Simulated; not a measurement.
**Re3I: a trial structure relaxed**

Where does Re3I go from the start given, Li3N type (P6/mmm, No. 191)?

Program: an electronic-structure code. Level of theory: DFT PBE, scalar-relativistic, plane waves, PAW. These are calculated values, not measurements.

## (1) The structure to begin with

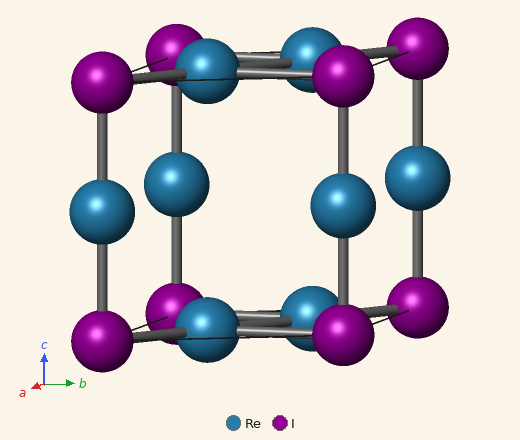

The starting structure, seen slightly off an axis (rhenium blue, iodine purple). Atoms on the faces are drawn again on the opposite ones.

Structure file:

```
Re I
1.0
     4.61035    0.00000    0.00000
    -2.30517    3.99268    0.00000
     0.00000    0.00000    4.86574
Re I
3 1
Direct
  0.00000 0.00000 0.50000
  0.33333 0.66667 0.00000
  0.66667 0.33333 0.00000
  0.00000 0.00000 0.00000
```

## (2) A first look at the start

input.yaml reads:

```yaml
crystal:
  lattice:
    - [4.610348102, 0.0, 0.0]
    - [-2.305174051, 3.9926785767, 0.0]
    - [0.0, 0.0, 4.8657440009]
  atoms:
    - { symbol: Re, position: [0.0, 0.0, 0.5], spin: 1.0 }
    - { symbol: Re, position: [0.3333333333, 0.6666666667, 0.0], spin: 1.0 }
    - { symbol: Re, position: [0.6666666667, 0.3333333333, 0.0], spin: 1.0 }
    - { symbol: I, position: [0.0, 0.0, 0.0] }
basis:
  ecutwfc: 420
kpoints:
  mp_grid: { grid: [6, 6, 4] }
hamiltonian:
  xc: pbe
scf:
  occupations: { method: gaussian, width: 0.1 }
  lower_state_search: "off"
output:
  forces: true
  stress: true
  eigenvalues: true
  populations: true
magnetization:
  spin_polarized: true
```

Run with:

```console
$ dft run input.yaml --threads 1 --pin off --max-ram 2560MiB --backend cpu --events-out ev --progress --plain --runs-dir out
```

What it wrote, shortened:

```text
[...]
SCF converged after 27 iterations
Magnetization: 1.0158 μB (31.5079 up, 30.4921 down)
Absolute magnetization: 2.4950 μB (∫|ρ↑−ρ↓|, with the PAW one-centre terms)
Spin contamination: 0.4968 ħ² per cell (⟨S²⟩ above its minimum at these occupations)
Per-site moments (μB) at R_I (Å): [(1.1973353529068984, 1.0035597001856251), (-0.24643430700731278, 1.097986608581688), (-0.24643430700731267, 1.097986608581688), (-0.005693115195527947, 1.0035597001856251)]
Free energy (F): -40104.805865 eV
[...]
E sigma→0 (E₀):  -40104.795181 eV
Entropy (-TS):   -0.021368 eV (-5.342 meV/atom)
Fermi energy:    15.324977 eV
[...]
--- Forces (eV/Å), atoms counted from 1 ---
  atom   1  Re    -0.00000000     0.00000000     0.00000000
  atom   2  Re     0.00000000    -0.00000000     0.00000000
  atom   3  Re     0.00000000     0.00000000     0.00000000
  atom   4  I      0.00000000     0.00000000     0.00000000
[...]
--- Stress (GPa, compression-positive) ---
        2.558635       0.000000       0.000000
        0.000000       2.558635       0.000000
        0.000000       0.000000       7.668378
  P = ⅓ Tr σ = 4.2619 GPa (42.619 kbar)
--- Band table (eV; the first three rows and the last of 42) ---
[...]
--- Löwdin populations: 4 sites ---
  site symbol       q [e]    m [muB]
     0     Re     15.0572     1.7890
     1     Re     15.0740    -0.3696
     2     Re     15.0740    -0.3696
     3      I     16.0416    -0.0007
  spilling = 0.012148 (of n_electrons = 62.000000)
```

It took 28 s on 1 thread of Arm Neoverse V1, shared host; peak memory 0.42 GiB.

Per atom:

```csv
atom,moment in the atom's sphere (μB),Löwdin electrons
Re1,1.20,15.06
Re2,-0.25,15.07
Re3,-0.25,15.07
I4,-0.01,16.04
```

The Löwdin counts miss 0.75 of the 62 electrons, which the atomic orbitals do not span, so they are no charges.

The probe gives pressure 4.3 GPa, largest force 0.00 eV/Å, gap on this mesh none (metal). With stress or forces this large, a rough relaxation on a coarse mesh goes ahead of the careful one.

## (3) Coarse relaxation

input.yaml reads:

```yaml
crystal:
  lattice:
    - [4.610348102, 0.0, 0.0]
    - [-2.305174051, 3.9926785767, 0.0]
    - [0.0, 0.0, 4.8657440009]
  atoms:
    - { symbol: Re, position: [0.0, 0.0, 0.5], spin: 1.32 }
    - { symbol: Re, position: [0.3333333333, 0.6666666667, 0.0], spin: -0.27 }
    - { symbol: Re, position: [0.6666666667, 0.3333333333, 0.0], spin: -0.27 }
    - { symbol: I, position: [0.0, 0.0, 0.0] }
basis:
  ecutwfc: 420
kpoints:
  mp_grid: { grid: [6, 6, 4] }
hamiltonian:
  xc: pbe
scf:
  occupations: { method: gaussian, width: 0.1 }
  lower_state_search: "off"
output:
  forces: true
  stress: true
  eigenvalues: true
  populations: true
magnetization:
  spin_polarized: true
relax:
  adjacent_minimum: "off"
  f_tol: 0.04
  max_steps: 70
  cell: { stress_tol: 0.4 }
```

Run with:

```console
$ dft run input.yaml --threads 1 --pin off --max-ram 2560MiB --backend cpu --events-out ev --progress --plain --runs-dir out
```

What it wrote:

```text
Warning: RAYON_NUM_THREADS=1 ignored (pool sized by the plan → 1); use --threads N
Engine: dft, aarch64-unknown-linux-gnu
Pseudopotentials: kind: paw
Pseudopotential: Re, paw, valence charge 15, recommended cutoff 420 eV (normal), Re.paw
Pseudopotential: I, paw, valence charge 17, recommended cutoff 420 eV (normal), I.paw
Functional definition: PBE
  parameter kappa = 0.804
  parameter beta = 0.06672455060314922
  exchange = pbe_x(kappa = kappa, mu = beta*pi^2/3)
  correlation = pbe_c(beta = beta)
Crystal: 4 atoms, lattice volume = 89.567 Å³
Basis set: ecut = 420 eV, 1739 PW (Γ), exchange–correlation on 64×64×72 points (8 copies of the dense FFT grid, shifted against one another)
Bands: 39, of which v1, the nominal top of the filled ones, is band 31 counted from 1 (30 counted from 0)
Symmetry: 24 space group operations
Space group: P6/mmm (ITA 191), of the structure as read, at distance tolerance 4.5e-5 Å
Magnetic group: BNS 191.233 (UNI 1463), of the structure as read, at distance tolerance 4.5e-5 Å
k-points: 21 of 144
Non-local potential: Re, projectors of the file, l = 0: 3, l = 1: 2, l = 2: 2, l = 3: 1
Non-local potential: I, projectors of the file, l = 0: 2, l = 1: 2, l = 2: 2, l = 3: 2
PAW form: soft (Blöchl's): semilocal exchange-correlation on the pseudo side does not see the compensation charge
PAW one-centre angular grid: Re, 590 points (default); XC on 64 Gauss nodes
PAW one-centre angular grid: I, 590 points (default); XC on 64 Gauss nodes
Initial density: superposition of atomic densities (chi_scale 0.1, normalization cell, long waves kept (reshape's long-wave potential 0.00 eV rms))
Starting moments: Σ|m| = 1.86 μB on 3 of 4 sites
Initial wavefunctions: pseudopotential atomic-orbital guess
Functional: x = pbe(κ = 0.804, μ = 0.2195149727645171), c = pbe(β = 0.06672455060314922)
SCF iter   1: F=—  HF=-40107.207761 eV  |F-HF|=—  |Δ(HF+E_count)|=         —  Δρ=3.86e-2 (↑3.56e-2 ↓3.86e-2)  dr2=7.80e0  dr2_m=2.44e-1  M=0.650 μB ∫|m|=1.435 μB  β_m=0.30  ethr=3.10e-3  ⟨swp⟩=6.2  Hψ=6349  notcnv=0
preconditioner: auto → Kerker (q_TF=auto, 2.566 Å⁻¹)  [metal: Δε(μ)=0.014 eV  Ē_g=5.939 eV  σ=0.100 eV  W_gap=0.08  n_scr=20 (ndim 8)  ℏωp=20.8 eV  f_vac=0.007  D(μ)=5.65/eV (n_scr^D=58)]
spin=Collinear: Kerker preconditioning applied to the charge; magnetization (m = ρ↑ − ρ↓) channel mixes plain (no charge-response kernel on spin).
SCF iter   2: F=—  HF=-40105.958553 eV  |F-HF|=—  |Δ(HF+E_count)|=    1.25e0  Δρ=2.59e-2 (↑2.59e-2 ↓2.58e-2)  dr2=3.87e0  dr2_m=1.22e-1  M=0.727 μB ∫|m|=1.497 μB  β_m=0.30  ethr=3.10e-3  ⟨swp⟩=2.8  Hψ=2616  notcnv=0  defer=49
SCF iter   3: F=—  HF=-40104.893385 eV  |F-HF|=—  |Δ(HF+E_count)|=    1.07e0  Δρ=1.40e-2 (↑1.22e-2 ↓1.40e-2)  dr2=5.37e-1  dr2_m=6.90e-2  M=0.734 μB ∫|m|=1.452 μB  β_m=0.30  ethr=3.10e-3  ⟨swp⟩=3.4  Hψ=2690  notcnv=0  defer=54
SCF iter   4: F=—  HF=-40104.833845 eV  |F-HF|=—  |Δ(HF+E_count)|=   5.95e-2  Δρ=9.32e-3 (↑9.32e-3 ↓8.25e-3)  dr2=1.81e-1  dr2_m=3.40e-2  M=0.781 μB ∫|m|=1.534 μB  β_m=0.30  ethr=8.67e-4  ⟨swp⟩=2.0  Hψ=2163  notcnv=0  defer=57
SCF iter   5: F=—  HF=-40104.771009 eV  |F-HF|=—  |Δ(HF+E_count)|=   6.28e-2  Δρ=4.90e-3 (↑4.52e-3 ↓4.90e-3)  dr2=7.31e-3  dr2_m=1.70e-2  M=0.780 μB ∫|m|=1.588 μB  β_m=1.00  ethr=2.92e-4  ⟨swp⟩=2.0  Hψ=3036  notcnv=0  defer=57
SCF iter   6: F=—  HF=-40104.786573 eV  |F-HF|=—  |Δ(HF+E_count)|=   1.56e-2  Δρ=2.80e-3 (↑1.93e-3 ↓2.80e-3)  dr2=5.79e-3  dr2_m=3.81e-3  M=0.832 μB ∫|m|=1.761 μB  β_m=1.00  ethr=1.18e-5  ⟨swp⟩=2.0  Hψ=2652  notcnv=0  defer=57
SCF iter   7: F=—  HF=-40104.794236 eV  |F-HF|=—  |Δ(HF+E_count)|=   7.66e-3  Δρ=2.87e-3 (↑2.87e-3 ↓8.62e-4)  dr2=1.35e-2  dr2_m=2.51e-3  M=0.864 μB ∫|m|=1.905 μB  β_m=1.00  ethr=9.33e-6  ⟨swp⟩=2.0  Hψ=2805  notcnv=0  defer=57
SCF iter   8: F=—  HF=-40104.797169 eV  |F-HF|=—  |Δ(HF+E_count)|=   2.93e-3  Δρ=1.79e-3 (↑1.38e-3 ↓1.79e-3)  dr2=8.65e-4  dr2_m=1.98e-3  M=0.897 μB ∫|m|=2.030 μB  β_m=1.00  ethr=9.33e-6  ⟨swp⟩=1.8  Hψ=1951  notcnv=0  defer=55
SCF iter   9: F=—  HF=-40104.800177 eV  |F-HF|=—  |Δ(HF+E_count)|=   3.01e-3  Δρ=1.65e-3 (↑8.98e-4 ↓1.65e-3)  dr2=1.85e-3  dr2_m=1.30e-3  M=0.926 μB ∫|m|=2.135 μB  β_m=1.00  ethr=1.40e-6  ⟨swp⟩=2.0  Hψ=2857  notcnv=0  defer=55
SCF iter  10: F=—  HF=-40104.802110 eV  |F-HF|=—  |Δ(HF+E_count)|=   1.93e-3  Δρ=1.04e-3 (↑8.92e-4 ↓1.04e-3)  dr2=1.12e-4  dr2_m=7.52e-4  M=0.945 μB ∫|m|=2.216 μB  β_m=1.00  ethr=1.40e-6  ⟨swp⟩=2.0  Hψ=2260  notcnv=0  defer=55
SCF iter  11: F=—  HF=-40104.803384 eV  |F-HF|=—  |Δ(HF+E_count)|=   1.27e-3  Δρ=7.74e-4 (↑7.07e-4 ↓7.74e-4)  dr2=3.19e-5  dr2_m=4.47e-4  M=0.961 μB ∫|m|=2.278 μB  β_m=0.30  ethr=1.81e-7  ⟨swp⟩=2.3  Hψ=2937  notcnv=0  defer=54
Mixer restart at iter 11: flushing history
spin-set hold released at iteration 11 (site moments contracting): the magnetisation degrees of freedom join the quasi-Newton model from the next iteration; the mixer history was flushed
SCF iter  12: F=—  HF=-40104.803905 eV  |F-HF|=—  |Δ(HF+E_count)|=   5.20e-4  Δρ=7.53e-4 (↑6.99e-4 ↓7.53e-4)  dr2=2.68e-5  dr2_m=4.30e-4  M=0.965 μB ∫|m|=2.295 μB  β_m=0.40  ethr=5.15e-8  ⟨swp⟩=2.0  Hψ=2196  notcnv=0  defer=54
SCF iter  13: F=—  HF=-40104.805039 eV  |F-HF|=—  |Δ(HF+E_count)|=   1.13e-3  Δρ=5.98e-4 (↑5.32e-4 ↓5.98e-4)  dr2=3.10e-5  dr2_m=2.60e-4  M=0.983 μB ∫|m|=2.360 μB  β_m=0.54  ethr=4.33e-8  ⟨swp⟩=3.0  Hψ=3308  notcnv=0  defer=54
SCF iter  14: F=—  HF=-40104.805741 eV  |F-HF|=—  |Δ(HF+E_count)|=   7.01e-4  Δρ=3.31e-4 (↑3.31e-4 ↓1.03e-4)  dr2=1.46e-4  dr2_m=3.65e-5  M=1.003 μB ∫|m|=2.441 μB  β_m=0.58  ethr=4.33e-8  ⟨swp⟩=3.0  Hψ=3421  notcnv=0  defer=54
SCF iter  15: F=—  HF=-40104.805854 eV  |F-HF|=—  |Δ(HF+E_count)|=   1.13e-4  Δρ=9.55e-5 (↑3.38e-5 ↓9.55e-5)  dr2=2.81e-5  dr2_m=2.21e-6  M=1.014 μB ∫|m|=2.483 μB  β_m=0.58  ethr=4.33e-8  ⟨swp⟩=2.6  Hψ=3010  notcnv=0  defer=54
SCF iter  16: F=—  HF=-40104.805864 eV  |F-HF|=—  |Δ(HF+E_count)|=   9.76e-6  Δρ=3.13e-5 (↑1.74e-5 ↓3.13e-5)  dr2=2.81e-6  dr2_m=3.22e-7  M=1.015 μB ∫|m|=2.490 μB  β_m=0.79  ethr=4.33e-8  ⟨swp⟩=2.0  Hψ=1936  notcnv=0  defer=54
SCF iter  17: F=—  HF=-40104.805865 eV  |F-HF|=—  |Δ(HF+E_count)|=   1.22e-6  Δρ=5.33e-6 (↑4.50e-6 ↓5.33e-6)  dr2=1.55e-7  dr2_m=8.13e-9  M=1.016 μB ∫|m|=2.494 μB  β_m=0.89  ethr=4.54e-9  ⟨swp⟩=2.0  Hψ=2205  notcnv=0  defer=54
SCF iter  18: F=-40104.805865 eV  HF=-40104.805865 eV  |F-HF|=5.09e-10  |Δ(HF+E_count)|=   1.38e-8  Δρ=1.83e-6 (↑1.58e-6 ↓1.83e-6)  dr2=1.19e-8  dr2_m=1.22e-9  M=1.016 μB ∫|m|=2.495 μB  ethr=1.61e-10  ⟨swp⟩=11.4  Hψ=6801  notcnv=0
SCF 1 converged in 18 iterations: F = -40104.805865 eV  dr2 = 1.19e-8
relax step   1: F+E_penalty+E_count = -40104.80586481 eV  Δ(F+E_penalty+E_count) = +0.000e0 eV  max|allowed force component| = 3.701e-17 eV/Å  Δτ_max = 0.0000 Å  P = +4.262 GPa  Ω = 89.567 Å³  (18 SCF iters, dr2 threshold 1.00e-7 eV, accepted)
[... 22 lines left out ...]
relax step   2: F+E_penalty+E_count = -40104.86692395 eV  Δ(F+E_penalty+E_count) = -6.106e-2 eV  max|allowed force component| = 1.110e-16 eV/Å  Δτ_max = 0.0000 Å  P = -1.706 GPa  Ω = 95.479 Å³  energy of the carried Pulay correction = -2.674e-3 eV  (11 SCF iters, dr2 threshold 4.00e-7 eV, accepted)
[... 13 lines left out ...]
relax step   3: F+E_penalty+E_count = -40104.87645124 eV  Δ(F+E_penalty+E_count) = -9.527e-3 eV  max|allowed force component| = 3.701e-17 eV/Å  Δτ_max = 0.0000 Å  P = +0.238 GPa  Ω = 94.098 Å³  energy of the carried Pulay correction = -2.048e-3 eV  (7 SCF iters, dr2 threshold 4.00e-7 eV, accepted)
[... 11 lines left out ...]
relax step   4: F+E_penalty+E_count = -40104.87718424 eV  Δ(F+E_penalty+E_count) = -7.330e-4 eV  max|allowed force component| = 5.551e-17 eV/Å  Δτ_max = 0.0000 Å  P = -0.038 GPa  Ω = 94.172 Å³  energy of the carried Pulay correction = -2.085e-3 eV  (6 SCF iters, dr2 threshold 4.00e-7 eV, accepted)
[... 12 lines left out ...]
relax step   5: F+E_penalty+E_count = -40104.87928002 eV  Δ(F+E_penalty+E_count) = -2.096e-3 eV  max|allowed force component| = 1.850e-17 eV/Å  Δτ_max = 0.0000 Å  P = -0.041 GPa  Ω = 94.172 Å³  stress off target by 6.11e-2 GPa  SCF on the basis re-selected at this cell (its energy is not comparable with the rows above)  (7 SCF iters)
basis re-selected at this cell: Δ(F+E_penalty+E_count) = -2.096e-3 eV, ΔP = -0.003 GPa vs the last step (what re-selecting the basis moved, of the pressure what is left beyond the Pulay correction that the steps carried, after the strain that the cell walked since its last selection, with what the two solves' SCF thresholds leave and, on support functions, any second-order correction that the steps lacked; it is no measure of the basis error at this ecutwfc). This SCF's stress stands 6.11e-2 GPa from its target on what of the cell is left free (relax.cell.stress_tol is 4.00e-1 GPa) and its largest allowed force component is 1.85e-17 eV/Å (relax.f_tol is 4.00e-2 eV/Å): within both
SCF converged after 7 iterations
Magnetization: 1.5720 μB (31.7860 up, 30.2140 down)
Absolute magnetization: 3.5304 μB (∫|ρ↑−ρ↓|, with the PAW one-centre terms)
Spin contamination: 0.7893 ħ² per cell (⟨S²⟩ above its minimum at these occupations)
Per-site moments (μB) at R_I (Å): [(1.77695316942311, 1.04002217144981), (-0.3290435941637042, 1.1059454406245255), (-0.32904359416370405, 1.1059454406245255), (-0.009274738348570618, 1.04002217144981)]
Free energy (F): -40104.879280 eV
Harris-Foulkes:  -40104.879280 eV  (|F-HF|=2.91e-10)
Internal energy: -40104.855159 eV  (E = F + TS)
E sigma→0 (E₀):  -40104.867220 eV
Entropy (-TS):   -0.024121 eV (-6.030 meV/atom)
Fermi energy:    14.396992 eV
--- Per-component energies (eV) ---
  E_band       = -949.587538
  E_kinetic    = 1805.517114
  E_local      = -6254.432717  (includes V_loc(G=0)·N_el)
  E_nonlocal   = 70.438151
  E_hartree    = 2654.665066
  E_xc         = -1330.239421
  E_vxc        = -1028.919135  (∫ρ·V_xc dr)
  E_paw        = -30798.477328  (= ΣΔE_a)
  E_vpaw       = -851.522613  (= ΣTr[D̂ρ^β])
  E_aug_tail   = -0.000298  (compensation charges beyond the density's cutoff)
  E_ewald      = -6252.325726
  E_smearing   = -0.024121  (= −TS)
  E_closure    = 0.000000  (closes the sum)
  Σ components = -40104.879280   (vs F -40104.879280, Δ=0.00e0)
--- Forces (eV/Å), atoms counted from 1 ---
  atom   1  Re    -0.00000000     0.00000000     0.00000000
  atom   2  Re     0.00000000    -0.00000000     0.00000000
  atom   3  Re    -0.00000000     0.00000000     0.00000000
  atom   4  I      0.00000000     0.00000000     0.00000000
  max |Σ_I F_I| component: 3.28e-31 eV/Å
--- Stress (GPa, compression-positive) ---
       -0.030434       0.000000       0.000000
       -0.000000      -0.030434       0.000000
        0.000000       0.000000      -0.061059
  P = ⅓ Tr σ = -0.0406 GPa (-0.406 kbar)
--- Band table (eV; the first three rows and the last of 42) ---
  k-point 0 ↑: bands = ["-66.0214", "-65.7491", "-65.6668", "-33.8290", "-33.8290", "-33.7659", "-33.7425", "-33.7425", "-28.1579", "-28.1085", "-28.1085", "-27.9607", "-27.9607", "-27.5148", "-27.4317", "-27.4317", "-27.3855", "-2.7639", "6.5626", "6.5626", "8.3370", "10.0560", "10.9396", "11.6753", "11.6753", "12.1599", "12.1599", "12.1660", "12.1660", "12.9824", "12.9824", "14.7774", "14.8208", "15.2721", "15.2721", "16.3928", "18.3323", "18.3323", "18.5596"]
[... 3 lines left out ...]
--- Relaxed structure (4 steps of the walk, 4 accepted, 1 SCFs on fresh bases) ---
  F+E_penalty+E_count = -40104.87928002 eV   max|allowed force component| = 1.850e-17 eV/Å   (the final SCF, on the basis selected at the relaxed cell)
  cell:  # Å, volume = 94.1716 Å³
    - [4.643766529844431, 5.292089267798401e-34, 0.0]
    - [-2.3218832649222154, 4.021619784089184, 0.0]
    - [0.0, 0.0, 5.0425317403627155]
  atoms:
    - { symbol: Re, position: [3.607012615386984e-35, -8.190162289854165e-35, 0.49999999999999994] }
    - { symbol: Re, position: [0.3333333333333333, 0.6666666666666667, 0.0] }
    - { symbol: Re, position: [0.6666666666666667, 0.3333333333333333, 0.0] }
    - { symbol: I, position: [6.666501877108571e-35, -7.989176712189032e-35, 0.0] }
--- Löwdin populations: 4 sites ---
  site symbol       q [e]    m [muB]
     0     Re     14.9611     2.5886
     1     Re     15.0826    -0.4913
     2     Re     15.0826    -0.4913
     3      I     16.1289    -0.0038
  spilling = 0.012015 (of n_electrons = 62.000000)
```

It took 57 s on 1 thread of Arm Neoverse V1, shared host; peak memory 0.44 GiB.

Step by step:

| step | energy from step 1 (eV/cell) | largest force component (eV/Å) | pressure (GPa) | volume (Å³) |
| --- | --- | --- | --- | --- |
| 1 | 0.0000 | 0.0000 | 4.26 | 89.57 |
| 2 | -0.0611 | 0.0000 | -1.71 | 95.48 |
| 3 | -0.0706 | 0.0000 | 0.24 | 94.10 |
| 4 | -0.0713 | 0.0000 | -0.04 | 94.17 |
| 5 | -0.0734 | 0.0000 | -0.04 | 94.17 |

Step 1 is the start. Step 5 repeats the geometry before it on a plane-wave basis chosen anew for that cell, so its energy need not be comparable with the rows above.

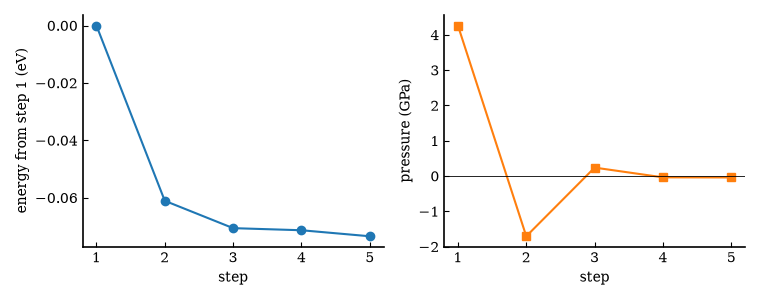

Energy and pressure along the relaxation.

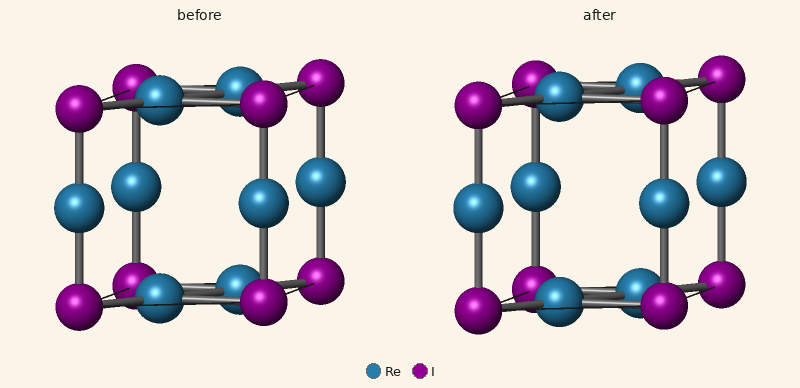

The structure before (left) and after (right) the relaxation, drawn at the same scale.

|  | before | after | change |
| --- | --- | --- | --- |
| a (Å) | 4.610 | 4.644 | +0.7 % |
| b (Å) | 4.610 | 4.644 | +0.7 % |
| c (Å) | 4.866 | 5.043 | +3.6 % |
| volume (Å³/atom) | 22.39 | 23.54 | +5.1 % |
| shortest distance (Å) | 2.433 | 2.521 | +3.6 % |
| space group (0.01 Å) | P6/mmm | P6/mmm | same |

The run keeps the 24 symmetry operations of the start, so it could not have lowered the symmetry.

By site:

```csv
atom,moment in the atom's sphere (μB),Löwdin electrons
Re1,1.78,14.96
Re2,-0.33,15.08
Re3,-0.33,15.08
I4,-0.01,16.13
```

The Löwdin counts miss 0.74 of the 62 electrons, which the atomic orbitals do not span, so they are no charges.

[end of part 1 of 2]
